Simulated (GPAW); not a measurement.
# Core-hole calculation of the N K edge in wurtzite (GaN)₁₋ₓ(AlN)ₓ at x = 0.25, part 2 of 2

Aim: the N K edge in wurtzite (GaN)₁₋ₓ(AlN)ₓ at x = 0.25, one member of a composition series.

GPAW 26.7.0; X-ray absorption from dipole matrix elements to empty bands, plane-wave PAW revPBE.

So far. Step 3 (Ground state of the crystal): The mesh shows a gap of 2.44 eV. The excited electron is kept all the same, so that all members of the series, with or without a gap, are treated alike.

## 5. Spectrum with XCH, N atom 2

The holes are 5.1 Å apart. In GPAW the data set carries the hole's charge, so charge=0 means a charged cell and charge=-1 a neutral one. The excited electron is kept in the cell, where it fills the lowest empty states and screens the hole. After the field has converged, empty bands are computed with the density fixed and the dipole matrix elements are summed.

The absorber has 1 Al at 1.87 Å, 2 Ga at 1.95 Å and 1 Ga at 1.96 Å (distorted tetrahedral).

The input, xas.py:

```python
import numpy as np
from ase import Atoms
from ase.parallel import parprint, paropen
from gpaw import GPAW, PW, FermiDirac, Mixer, MixerDif, setup_paths
from gpaw.test import gen
setup_paths.insert(0, '.')
gen('N', name='fch1s', xcname='revPBE', corehole=(1, 0, 1), write_xml=True)
from gpaw.mpi import world
world.barrier()

atoms = Atoms('AlNGaNGaNGaNGaNGaNGaNAlN',
    cell=[[6.3395, 0, 0],
     [0, 5.490168, 0],
     [0, 0, 5.13425]],
    scaled_positions=[[0.9970426, 0.9980468, 0.9990147],
     [0.9995041, 0.3194414, 0.1175633],
     [0.9982215, 0.3295072, 0.4999104],
     [0.9909323, 0.9944504, 0.6328615],
     [0.2479322, 0.4995806, 0.0013757],
     [0.2407693, 0.8396046, 0.1167453],
     [0.2475396, 0.8362227, 0.4999031],
     [0.2498367, 0.4990003, 0.6202574],
     [0.5021554, 0.9966964, 0.0003457],
     [0.50155, 0.3339363, 0.1203726],
     [0.5035267, 0.3333885, 0.5017997],
     [0.5088056, 0.9931651, 0.6173921],
     [0.7532398, 0.503337, 0.0004306],
     [0.7588318, 0.8382641, 0.1334907],
     [0.752468, 0.8345125, 0.4995022],
     [0.7521115, 0.5131049, 0.6184063]],
    pbc=True)
atoms.calc = calc = GPAW(legacy_gpaw=True, mode=PW(500, force_complex_dtype=True), xc='revPBE', setups={1: 'fch1s'},
    kpts={'size': (3, 3, 3), 'gamma': True}, occupations=FermiDirac(0.04),
    charge=-1, mixer=Mixer(0.1, 5, 50), maxiter=150,
    convergence={'density': 0.0001, 'eigenstates': 1e-6}, txt='scf.txt')
energy = atoms.get_potential_energy() + calc.get_reference_energy()
ef = calc.get_fermi_level()
out = dict(energy=energy, fermi=ef, forces=atoms.get_forces().tolist())
parprint(f'all-electron energy {energy:.4f} eV, Fermi level {ef:.4f} eV')
ev = np.array([[calc.get_eigenvalues(k, s) for k in range(len(calc.get_ibz_k_points()))] for s in range(calc.get_number_of_spins())])
out['homo'], out['lumo'], out['counts'] = ev[ev < ef].max(), ev[ev > ef].min(), sorted(set((ev < ef).sum((0, 2)).tolist()))
out['filled'] = (ev[:, 0] < ef).sum(1).tolist()

from ase.units import Ha
from gpaw.xas import dipole_matrix_elements
nb = int(calc.get_number_of_electrons() / 2) + 93
top, nb = nb, nb + 8 + nb // 12
nscf = calc.fixed_density(kpts={'size': (4, 4, 5), 'gamma': True}, nbands=nb,
    convergence={'bands': top, 'eigenstates': 5e-3}, maxiter=60, txt='nscf.txt')
cell = atoms.cell.array
ops = [cell.T @ U.T @ np.linalg.inv(cell.T) for U in nscf.wfs.kd.symmetry.op_scc]
filled = [32]  # bands filled in the ground state, by spin
E = np.arange(-6, 30, 0.1)
fwhm = np.interp(E, [4, 25], [0.9, 3.5])
Y, X, zero, highest = 0, 0, 1e9, 1e9
for spin in range(nscf.get_number_of_spins()):
    wfs = nscf.wfs
    mine = wfs.bd.get_slice()  # this rank's bands
    A = dipole_matrix_elements(wfs.setups[1])
    eps = np.zeros((wfs.kd.nibzkpts, nb))
    d = np.zeros((3, A.shape[1], wfs.kd.nibzkpts, nb), complex)
    for kpt in wfs.kpt_u:
        if kpt.s == spin and 1 in kpt.P_ani:
            eps[kpt.k, mine] = kpt.eps_n * Ha
            d[:, :, kpt.k, mine] = (kpt.weight * wfs.nspins / 2) ** 0.5 * np.inner(A, kpt.P_ani[1])
    world.sum(eps)
    world.sum(d)
    T = np.einsum('amkn,bmkn->abkn', d, d.conj()).real
    T = sum(np.einsum('ai,ijkn,bj->abkn', R, T, R) for R in ops) / len(ops)
    empty = np.ones_like(eps, bool) & (np.arange(nb) >= filled[spin])
    zero, highest = min(zero, eps[empty].min()), min(highest, eps[:, top - 1].min())
    lines = [(eps, T, empty)] if spin == 0 else lines + [(eps, T, empty)]
for eps, T, empty in lines:
    f = np.einsum('aakn->akn', T).reshape(3, -1)
    x = eps.ravel() - zero
    w = np.interp(x, E, fwhm) / 2.35482
    g = np.exp(-0.5 * ((E[:, None] - x) / w) ** 2) / (w * (2 * np.pi) ** 0.5)
    Y = Y + (f * empty.ravel()) @ g.T
    X = X + (f * ~empty.ravel()) @ g.T
out.update(E=E.round(2).tolist(), xas=Y.tolist(), xes=X.tolist(), zero=zero, valid=highest - zero, nk=len(eps), nb=nb)
for i in range(0, len(E), 10):
    parprint(f'{E[i]:7.2f}', *(f'{v:10.3e}' for v in Y[:, i]))
import json
with paropen('out.json', 'w') as f:
    json.dump(out, f)
```

Command:

```sh
$ OMP_NUM_THREADS=1 mpirun -n 4 gpaw python xas.py
```

Numbers of over 12 decimals in the logs are rounded to 6 here.

Log:

```text
Input parameters:
  charge: -1
  convergence: {density: 0.0001,
                eigenstates: 1e-06}
  kpts: {gamma: True,
         size: (3, 3, 3)}
  maxiter: 150
  mixer: {backend: pulay,
          beta: 0.1,
          method: separate,
          nmaxold: 5,
          weight: 50}
  mode: {ecut: 500.0,
         force_complex_dtype: True,
         name: pw}
  occupations: {fixmagmom: False,
                name: fermi-dirac,
                width: 0.04}
  setups: {1: fch1s}
  xc: revPBE

Initialize ...

[... PAW data sets ...]

Reference energy: -341990.086577  # eV

Spin-paired calculation

[... convergence settings ...]
Symmetries present (total): 1
  [... symmetry matrices ...]

27 k-points: 3 x 3 x 3 Monkhorst-Pack grid
14 k-points in the irreducible part of the Brillouin zone
       k-points in crystal coordinates                weights
   0:     0.00000000    0.00000000    0.00000000          1/27
   1:     0.00000000    0.00000000    0.33333333          2/27
   2:     0.00000000    0.33333333   -0.33333333          2/27
   3:     0.00000000    0.33333333    0.00000000          2/27
   4:     0.00000000    0.33333333    0.33333333          2/27
   5:     0.33333333   -0.33333333   -0.33333333          2/27
   6:     0.33333333   -0.33333333    0.00000000          2/27
   7:     0.33333333   -0.33333333    0.33333333          2/27
   8:     0.33333333    0.00000000   -0.33333333          2/27
   9:     0.33333333    0.00000000    0.00000000          2/27
          ...
  13:     0.33333333    0.33333333    0.33333333          2/27

Wave functions: Plane wave expansion
  Cutoff energy: 500.000 eV
  Number of coefficients (min, max): 4501, 4546
  Pulay-stress correction: 0.000000 eV/Ang^3 (de/decut=0.000000)
  Using FFTW library
  Wavefunction extrapolation:
    Improved wavefunction reuse through dual PAW basis

Occupation numbers: Fermi-Dirac:
  width: 0.0400  # eV

Eigensolver
   Davidson(niter=2)

Densities:
  Coarse grid: 35*30*27 grid
  Fine grid: 70*60*54 grid
  Total Charge: 0.000000

Density mixing:
  Method: separate
  Backend: pulay
  Linear mixing parameter: 0.1
  old densities: 5
  Width of damping distribution: 1.1
  Damping of long wavelength oscillations: 50

[... Hamiltonian set-up ...]
Number of atoms: 16
Number of atomic orbitals: 64
Number of bands in calculation: 43
Number of valence electrons: 65
Bands to converge: occupied

... initialized

Initializing position-dependent things.

Density initialized from atomic densities
Creating initial wave functions:
  43 bands from LCAO basis set

    .---------------Al
   /|               |
  / |       N       N
 *  |  Ga       Al  |
 |  | N        N    |
 |  |     Ga      Ga|
 |  .--N----Ga--N---.
 | /  Ga  N    Ga N/
 |/               /
 *---------------*

Atomic positions and initial magnetic moments

Positions:
   0 Al     6.320752    5.479445    5.129191    ( 0.0000,  0.0000,  0.0000)
   1 N      6.336356    1.753787    0.603599    ( 0.0000,  0.0000,  0.0000)
   2 Ga     6.328225    1.809050    2.566665    ( 0.0000,  0.0000,  0.0000)
   3 N      6.282015    5.459700    3.249269    ( 0.0000,  0.0000,  0.0000)
   4 Ga     1.571766    2.742781    0.007063    ( 0.0000,  0.0000,  0.0000)
   5 N      1.526357    4.609570    0.599400    ( 0.0000,  0.0000,  0.0000)
   6 Ga     1.569277    4.591003    2.566627    ( 0.0000,  0.0000,  0.0000)
[...]
13 N      4.810614    4.602211    0.685375    ( 0.0000,  0.0000,  0.0000)
  14 Al     4.770271    4.581614    2.564569    ( 0.0000,  0.0000,  0.0000)
  15 N      4.768011    2.817032    3.175053    ( 0.0000,  0.0000,  0.0000)

Unit cell:
           periodic     x           y           z      points  spacing
  1. axis:    yes    6.339500    0.000000    0.000000    35     0.1811
  2. axis:    yes    0.000000    5.490168    0.000000    30     0.1830
  3. axis:    yes    0.000000    0.000000    5.134250    27     0.1902

  Lengths:   6.339500   5.490168   5.134250
  Angles:   90.000000  90.000000  90.000000

Effective grid spacing dv^(1/3) = 0.1847

iter:   1  -123.969503
iter:   2  -115.477895   -0.96  -0.60
iter:   3  -105.641130   -0.26  -0.69
iter:   4  -105.620978   -1.78  -1.10
iter:   5  -105.815868   -1.76  -1.18
iter:   6  -105.775447   -1.35  -1.53
iter:   7  -105.562100   -1.78  -1.65
iter:   8  -105.548728   -3.28  -2.25
iter:   9  -105.551460c  -3.33  -2.47
iter:  10  -105.546315c  -3.58  -2.38
iter:  11  -105.546905c  -3.75  -2.94
iter:  12  -105.546174c  -4.43  -2.89
iter:  13  -105.546188c  -5.20  -3.35
iter:  14  -105.546185c  -5.07  -3.41
iter:  15  -105.546152c  -5.57  -3.47
iter:  16  -105.546154c  -6.34c -4.05c

Converged after 16 iterations.

Dipole moment: (4.767390, 9.248515, -6.191990) |e|*Ang

Energy contributions relative to reference atoms: (reference = -341990.086577)

Kinetic:       +233.602405
Potential:     -201.886836
External:        +0.000000
XC:            -137.025403
Entropy (-ST):   -0.021294
Local:           -0.225673
SIC:             +0.000000
--------------------------
Free energy:   -105.556801
Extrapolated:  -105.546154

Showing only first 2 kpts
 Kpt  Band  Eigenvalues  Occupancy
  0    30      6.30846    2.00000
  0    31      6.33575    2.00000
  0    32      8.53896    2.00000
  0    33     10.96665    0.00010

  1    30      6.14393    2.00000
  1    31      6.17209    2.00000
  1    32      9.93594    2.00000
[...]
Fermi level: 10.57004

No gap
No difference between direct/indirect transitions

Forces in eV/Ang:
  0 Al    0.01586   -0.76619   -0.17785
  1 N    -0.02484   -1.31019   -0.32945
  2 Ga    0.00880    0.10300    1.20899
  3 N    -0.08293    0.25942    0.19684
  4 Ga    1.13450    0.74548   -0.44572
  5 N    -0.37895    0.26970    0.03905
  6 Ga    0.23907    0.02216    0.04187
[...]
13 N     0.42051    0.28700    0.14896
 14 Al   -0.21197    0.05601    0.10743
 15 N     0.14602   -0.01691   -0.13571
Scalar-relativistic atomic revPBE calculation for N (Nitrogen, Z=7)
Core hole in 1s state (1s occupation: 1.0)
300 radial gridpoints.
|------------------------------------------------|
|------------------------------------------------|
[... the atom generator's iteration count ...]

Energy contributions:
-------------------------
Kinetic:      +38.936128
XC:            -4.786896
Potential:    -73.200244
-------------------------
Total:        -39.051011

state      eigenvalue         ekin         rmax
-----------------------------------------------
1s^1.0 :   -16.795651    23.734607        0.144
2s^2.0 :    -1.346526     3.193993        0.909
2p^3.0 :    -0.919464     2.937845        0.789
-----------------------------------------------
(units: Bohr and Hartree)

Generating PAW setup
Kinetic energy of the core from tauc = 23.749741
Cutoffs:
rc(s)=1.140
rc(p)=1.000
rc(d)=1.090
rc(vbar)=1.120
rc(comp)=1.090
rc(nct)=1.140

Kinetic energy of the core states: 23.734607
Charge: 1.0
Core electrons: 1.0
Valence electrons: 5.0
Pseudo-core charge: 0.003676
Shape function alpha=8.417
Pseudo-electron charge 4.919007
state    eigenvalue         norm
--------------------------------
2s(2) :    -1.346526     1.101578
*s    :    -0.346526
2p(3) :    -0.919464     0.904058
*p    :     0.080536
*d    :     0.000000
--------------------------------

Diagonalizing with gridspacing h=0.050

state   all-electron     PAW
-------------------------------
2s:      -1.346526    -1.348014
2p:      -0.919464    -0.923525
*d:                   -0.068331
*f:                   -0.014296
-------------------------------
all-electron energy -342095.6327 eV, Fermi level 10.5700 eV
[...]
27.00  8.245e-05  9.427e-05  8.200e-05
  28.00  9.023e-05  9.360e-05  7.275e-05
  29.00  8.789e-05  8.748e-05  5.766e-05
```

It took 1.9 min on 4 MPI ranks of Arm Neoverse V2, shared host; peak memory 0.48 GiB.

The N K spectrum, N atom 2, excited-electron core hole (neutral cell) (energy from the bottom of the conduction band, which holds the excited electron; intensity scaled to a mean of 1 over the first 20 eV):

```tsv
E (eV)	isotropic	ε ∥ x	ε ∥ y	ε ∥ z
-2.0	0.00	0.00	0.00	0.00
-0.5	0.00	0.00	0.00	0.00
1.0	0.11	0.14	0.15	0.05
2.5	1.28	1.32	1.05	1.46
4.0	2.08	2.45	1.23	2.57
5.5	2.23	2.70	2.02	1.98
7.0	1.69	1.24	1.97	1.85
8.5	1.33	1.10	1.66	1.23
10.0	0.80	1.05	0.89	0.47
11.5	0.79	0.89	0.92	0.57
13.0	0.57	0.52	0.47	0.72
14.5	0.39	0.31	0.33	0.53
16.0	0.47	0.40	0.48	0.53
17.5	0.57	0.52	0.53	0.66
19.0	0.79	0.81	0.74	0.81
20.5	0.95	0.97	1.03	0.84
22.0	1.05	0.98	1.25	0.93
23.5	0.91	0.75	1.08	0.89
```

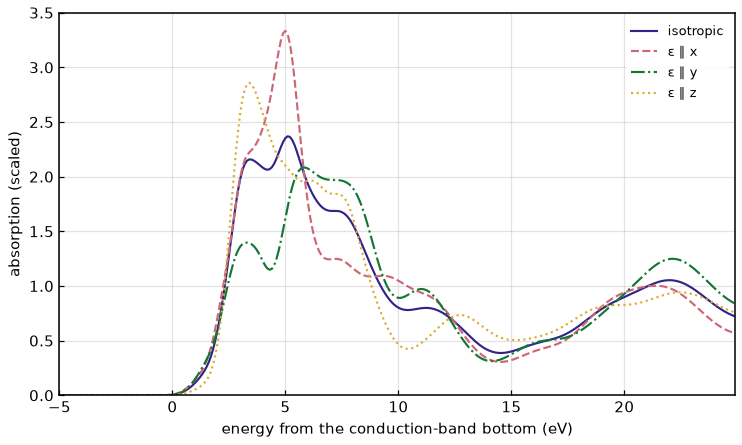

The N K edge, N atom 2, excited-electron core hole (neutral cell): main maxima at 3.4, 5.1 and 22.0 eV.

Main maxima below 24 eV (height): 3.4 eV (2.16), 5.1 eV (2.37) and 22.0 eV (1.05). A K edge sees empty p states on the absorber.

The total-energy difference is 406.98 eV. One term is added: -7.82 eV, since the hole is spin-paired here and a spin-polarised one costs that much less in the free atom (computed apart). The photon energy is then 399.16 eV. The functional leaves an error of a few eV in such absolute values.

## 6. Reference energy of the cell

The absorbing element, whose data set is made anew, changes for the next run, so it gets a reference energy of its own.

The input, scf.py:

```python
import numpy as np
from ase import Atoms
from ase.parallel import parprint, paropen
from gpaw import GPAW, PW, FermiDirac, Mixer, MixerDif, setup_paths
from gpaw.test import gen
setup_paths.insert(0, '.')
gen('Ga', name='nch1s', xcname='revPBE', corehole=(1, 0, 0), write_xml=True)
from gpaw.mpi import world
world.barrier()

atoms = Atoms('AlNGaNGaNGaNGaNGaNGaNAlN',
    cell=[[6.3395, 0, 0],
     [0, 5.490168, 0],
     [0, 0, 5.13425]],
    scaled_positions=[[0.9970426, 0.9980468, 0.9990147],
     [0.9995041, 0.3194414, 0.1175633],
     [0.9982215, 0.3295072, 0.4999104],
     [0.9909323, 0.9944504, 0.6328615],
     [0.2479322, 0.4995806, 0.0013757],
     [0.2407693, 0.8396046, 0.1167453],
     [0.2475396, 0.8362227, 0.4999031],
     [0.2498367, 0.4990003, 0.6202574],
     [0.5021554, 0.9966964, 0.0003457],
     [0.50155, 0.3339363, 0.1203726],
     [0.5035267, 0.3333885, 0.5017997],
     [0.5088056, 0.9931651, 0.6173921],
     [0.7532398, 0.503337, 0.0004306],
     [0.7588318, 0.8382641, 0.1334907],
     [0.752468, 0.8345125, 0.4995022],
     [0.7521115, 0.5131049, 0.6184063]],
    pbc=True)
atoms.calc = calc = GPAW(legacy_gpaw=True, mode=PW(500, force_complex_dtype=True), xc='revPBE', setups={6: 'nch1s'},
    kpts={'size': (3, 3, 3), 'gamma': True}, occupations=FermiDirac(0.02),
    charge=0, mixer=Mixer(0.1, 5, 50), maxiter=150,
    convergence={'density': 0.0001, 'eigenstates': 1e-6}, txt='scf.txt')
energy = atoms.get_potential_energy() + calc.get_reference_energy()
ef = calc.get_fermi_level()
out = dict(energy=energy, fermi=ef, forces=atoms.get_forces().tolist())
parprint(f'all-electron energy {energy:.4f} eV, Fermi level {ef:.4f} eV')
ev = np.array([[calc.get_eigenvalues(k, s) for k in range(len(calc.get_ibz_k_points()))] for s in range(calc.get_number_of_spins())])
out['homo'], out['lumo'], out['counts'] = ev[ev < ef].max(), ev[ev > ef].min(), sorted(set((ev < ef).sum((0, 2)).tolist()))
out['filled'] = (ev[:, 0] < ef).sum(1).tolist()
import json
with paropen('out.json', 'w') as f:
    json.dump(out, f)
```

Command:

```sh
$ OMP_NUM_THREADS=1 mpirun -n 4 gpaw python scf.py
```

Log:

```text
Input parameters:
  convergence: {density: 0.0001,
                eigenstates: 1e-06}
  kpts: {gamma: True,
         size: (3, 3, 3)}
  maxiter: 150
  mixer: {backend: pulay,
          beta: 0.1,
          method: separate,
          nmaxold: 5,
          weight: 50}
  mode: {ecut: 500.0,
         force_complex_dtype: True,
         name: pw}
  occupations: {fixmagmom: False,
                name: fermi-dirac,
[...]
4s(2) :    -0.326311     1.132991
*s    :     0.673689
4p(1) :    -0.092959     1.011308
*p    :     0.907041
*d    :     0.000000
--------------------------------

Diagonalizing with gridspacing h=0.050

state   all-electron     PAW
-------------------------------
4s:      -0.326311    -0.326463
4p:      -0.092959    -0.093044
*d:                    0.026030
*f:                    0.060048
-------------------------------
all-electron energy -342502.6120 eV, Fermi level 7.0722 eV
[key lines of the parts left out:]
Converged after 17 iterations.
Dipole moment: (4.709724, 9.377675, -6.120405) |e|*Ang
Free energy:    -91.976066
Fermi level: 7.07219
```

Run time: 23 s. Hardware: 4 MPI ranks; peak memory 0.27 GiB; 92 s of CPU time.

Reference energy: -342502.612 eV with the cores included.

## 7. Spectrum with XCH, Ga atom 7

The holes are 5.1 Å apart. The excited electron is kept in the cell, where it fills the lowest empty states and screens the hole. After the field has converged, empty bands are computed with the density fixed and the dipole matrix elements are summed.

The absorber has 1 N at 1.95 Å and 3 N at 1.96 Å (tetrahedral).

Edit xas.py of step 5 so:

```diff
@@ -6,3 +6,3 @@
 setup_paths.insert(0, '.')
-gen('N', name='fch1s', xcname='revPBE', corehole=(1, 0, 1), write_xml=True)
+gen('Ga', name='fch1s', xcname='revPBE', corehole=(1, 0, 1), write_xml=True)
 from gpaw.mpi import world
@@ -31,3 +31,3 @@
     pbc=True)
-atoms.calc = calc = GPAW(legacy_gpaw=True, mode=PW(500, force_complex_dtype=True), xc='revPBE', setups={1: 'fch1s'},
+atoms.calc = calc = GPAW(legacy_gpaw=True, mode=PW(500, force_complex_dtype=True), xc='revPBE', setups={6: 'fch1s'},
     kpts={'size': (3, 3, 3), 'gamma': True}, occupations=FermiDirac(0.04),
@@ -53,3 +53,3 @@
 E = np.arange(-6, 30, 0.1)
-fwhm = np.interp(E, [4, 25], [0.9, 3.5])
+fwhm = np.interp(E, [4, 25], [1.82, 3.5])
 Y, X, zero, highest = 0, 0, 1e9, 1e9
@@ -58,3 +58,3 @@
     mine = wfs.bd.get_slice()  # this rank's bands
-    A = dipole_matrix_elements(wfs.setups[1])
+    A = dipole_matrix_elements(wfs.setups[6])
     eps = np.zeros((wfs.kd.nibzkpts, nb))
@@ -62,5 +62,5 @@
     for kpt in wfs.kpt_u:
-        if kpt.s == spin and 1 in kpt.P_ani:
+        if kpt.s == spin and 6 in kpt.P_ani:
             eps[kpt.k, mine] = kpt.eps_n * Ha
-            d[:, :, kpt.k, mine] = (kpt.weight * wfs.nspins / 2) ** 0.5 * np.inner(A, kpt.P_ani[1])
+            d[:, :, kpt.k, mine] = (kpt.weight * wfs.nspins / 2) ** 0.5 * np.inner(A, kpt.P_ani[6])
     world.sum(eps)
```

Command:

```sh
$ OMP_NUM_THREADS=1 mpirun -n 4 gpaw python xas.py
```

Log:

```text
Input parameters:
  charge: -1
  convergence: {density: 0.0001,
                eigenstates: 1e-06}
  kpts: {gamma: True,
         size: (3, 3, 3)}
  maxiter: 150
  mixer: {backend: pulay,
          beta: 0.1,
          method: separate,
          nmaxold: 5,
          weight: 50}
  mode: {ecut: 500.0,
         force_complex_dtype: True,
         name: pw}
  occupations: {fixmagmom: False,
[...]
*p    :     0.587383
*d    :     0.000000
--------------------------------

Diagonalizing with gridspacing h=0.050

state   all-electron     PAW
-------------------------------
4s:      -0.716397    -0.716622
4p:      -0.412617    -0.412811
*d:                   -0.113185
*f:                   -0.025350
-------------------------------
all-electron energy -332099.0915 eV, Fermi level 10.5823 eV
[...]
28.00  1.142e-07  1.350e-07  1.285e-07
  29.00  1.099e-07  1.281e-07  1.037e-07
[key lines of the parts left out:]
Converged after 18 iterations.
Dipole moment: (4.522042, 9.889577, -6.154556) |e|*Ang
Free energy:    -98.665532
Fermi level: 10.58226
```

Wall time 1.9 min (4 MPI ranks); peak memory 0.48 GiB.

The Ga K spectrum, Ga atom 7, excited-electron core hole (neutral cell) (energy from the bottom of the conduction band, which holds the excited electron; intensity scaled to a mean of 1 over the first 20 eV):

```tsv
E (eV)	isotropic	ε ∥ x	ε ∥ y	ε ∥ z
-2.0	0.00	0.00	0.00	0.00
-0.5	0.00	0.00	0.00	0.00
1.0	0.12	0.10	0.14	0.13
2.5	0.96	0.89	1.10	0.88
4.0	1.16	1.07	1.12	1.30
5.5	1.18	0.87	0.97	1.72
7.0	1.80	1.84	1.76	1.78
8.5	1.86	2.45	2.17	0.97
10.0	1.17	1.41	1.11	0.99
11.5	1.00	0.92	0.86	1.23
13.0	0.71	0.57	0.63	0.91
14.5	0.59	0.49	0.54	0.73
16.0	0.69	0.60	0.64	0.84
17.5	0.87	0.77	0.83	1.00
19.0	1.00	1.01	1.07	0.92
20.5	0.91	1.01	1.01	0.70
22.0	0.78	0.87	0.82	0.65
23.5	0.69	0.71	0.70	0.65
```

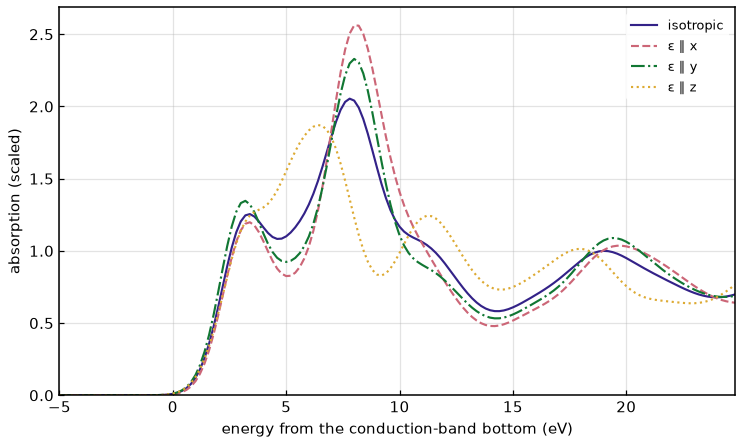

The Ga K edge, Ga atom 7, excited-electron core hole (neutral cell): main maxima at 3.4, 7.8 and 19.0 eV.

Main maxima below 24 eV (height): 3.4 eV (1.25), 7.8 eV (2.05) and 19.0 eV (1.00). 

The energy difference (zero at 10404 eV) isn't read as a photon energy: for so heavy an absorber the terms left out (the hole's spin, the functional's error) amount to tens of eV or more.

## 8. Summary of results

```json
{
 "absorber and edge": "N K, atom 2 of the ground-state input (counted from 1)",
 "surroundings": "1 Al at 1.87 Å, 2 Ga at 1.95 Å and 1 Ga at 1.96 Å (distorted tetrahedral)",
 "highest intensity below 16 eV": "5.1 eV above the zero, height 2.37",
 "photon energy of the zero, with the added terms": "399.2 eV (raw 407.0 eV; uncertain by a few eV)"
}
```

**Reading.** The N K edge of atom 2, with 1 Al at 1.87 Å, 2 Ga at 1.95 Å and 1 Ga at 1.96 Å (distorted tetrahedral), has its highest intensity of the first 16 eV at 5.1 eV above the zero, near 404 eV in photon energy (uncertain by a few eV), 2.4 times the mean level of the first 20 eV (Gaussian full width 0.9 eV up to 4 eV, rising linearly to 3.5 eV at 25 eV). At the N K edge of atom 2 polarisation matters most near 4.8 eV, where the curves differ by 1.8 on this scale. The holes are only 5.1 Å apart, so the shape is probably not converged with cell size; no larger cell was run here. The mesh is coarse (0.29 Å⁻¹ between points), so small maxima may be mesh ripples.

[Banner, clock and machine lines of the logs are left out without a mark of their own.]

[Logs are printed without paths, hosts, clocks, repeated set-up lines and the standing remarks that a program may print on its own settings, such as how far it seeks lower states.]

[Hosts, paths, dates, database ids (printed as entryN), source tags and the programs' standing remarks are cut or masked in the printed files.]

[Lists of maxima count a maximum above −3 eV only where it reaches 4 % of the highest in the window and stands out from its surroundings by 2 % of it (1.5 % where it reaches 55 %); shoulders and weaker maxima are passed over, and of the rest the first, up to two pre-edge ones and the few strongest are named.]
